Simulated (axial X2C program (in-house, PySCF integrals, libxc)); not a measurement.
# Relativistic diatomic calculation for RaB⁺

- system: RaB⁺, single determinant with Ω = 2.
- method: LDA, two-component X2C with atomic mean-field Coulomb and Gaunt terms, Ra dyall-cv3z, B dyall-v3z (cores contracted) (axial X2C program (in-house, PySCF integrals, libxc))

## Input
```
{"zs": [88, 5], "q": 1, "bas": ["dyall-cv3z", "dyall-v3z"], "levels": ["PBE0", "HF", "LDA"], "cc": true, "r0": 2.86, "thr": -2.0, "nmax": 90, "npts": 10, "nst": 2, "ntry": 6}
```

The line is the task of a batch: nuclear charges, charge, bases, the levels to run, a first guess of the distance and further settings. This report covers LDA with spin-orbit coupling. The log is that of the reference distance 2.821 Å.

The run was one of a batch that the task file lists, launched with:
```bash
python <driver script> task.json out
```

## Log
```
two-component X2C + atomic mean field  LDA
basis functions 221  fitting functions 1203  grid points 5083
iter        total energy     max residual
   1     -25009.474868741     2.23e+00
   2     -25009.488914792     2.54e-02
   3     -25009.465167424     3.40e-02
   4     -25009.487625335     1.85e-02
   5     -25009.494350974     2.29e-03
   6     -25009.494470423     4.76e-04
   7     -25009.494474814     1.13e-04
   8     -25009.494475087     5.02e-05
   9     -25009.494475164     6.99e-06
  10     -25009.494475165     2.21e-06
converged
one-electron -34161.12815983  Coulomb 9532.29413644  exact exchange 0.00000000  xc functional -437.17612378  nuclear repulsion 82.53738845  atomic mean-field constant -26.02171644
```

## The points of the curve

```
R (Å)    E (hartree)  dipole (D; origin at the first atom, positive when the second is positive)  highest filled (eV)  lowest empty (eV)
2.652  −25009.492125                                                                       −2.81                −8.23              −8.29
2.736  −25009.494044                                                                       −2.84                −8.10              −8.16
2.821  −25009.494475                                                                       −2.86                −7.99              −8.04
2.920  −25009.493554                                                                       −2.86                −7.88              −7.92
3.018  −25009.491520                                                                       −2.84                −7.78              −7.82
```

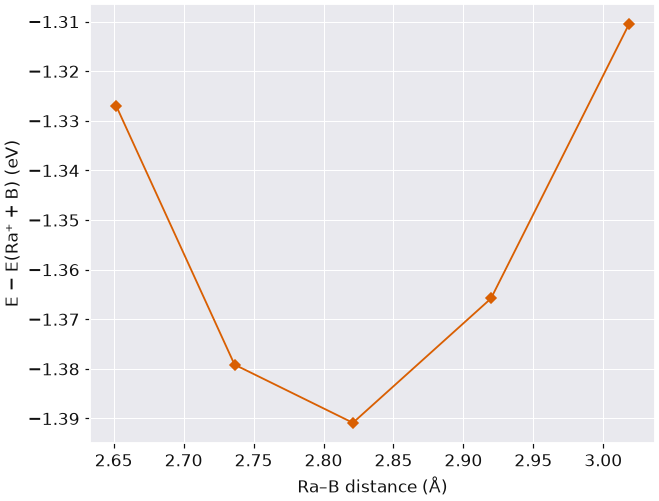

*Energy at 5 bond lengths, for one set of occupations held fixed; the line joins the points.*

A polynomial of degree 3 through 5 points gives rₑ = 2.807 Å, ωₑ = 341.3 cm⁻¹ and Bₑ = 0.2038 cm⁻¹. The minimum lies 1.39 eV below Ra⁺ + B, each computed as one determinant at the same level.

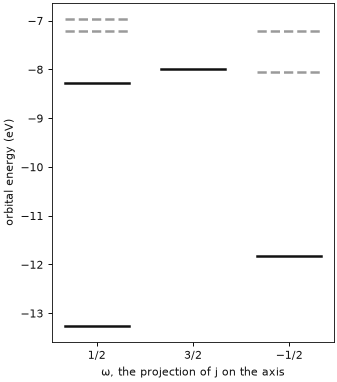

*Orbital energies near the frontier at 2.82 Å, filled (solid) and empty (dashed).*

The highest filled spinor (3/2; 70 % B p, 25 % Ra d) lies at −7.99 eV, the lowest empty one (−1/2; 68 % B p, 26 % Ra d) at −8.04 eV.

## Key numbers

- outcome: converged
- bond length rₑ: 2.807 Å
- ωₑ: 341.3 cm⁻¹
- energy at the minimum: −25009.49449 hartree
- depth below the fragments: 1.39 eV
- hardware: 1 CPU thread, shared host
- wall time: 3.4 s

## Notes

Caveats: 5 of the 10 points asked for were kept; at every distance an empty level lies below a filled one, since the occupations are held fixed.
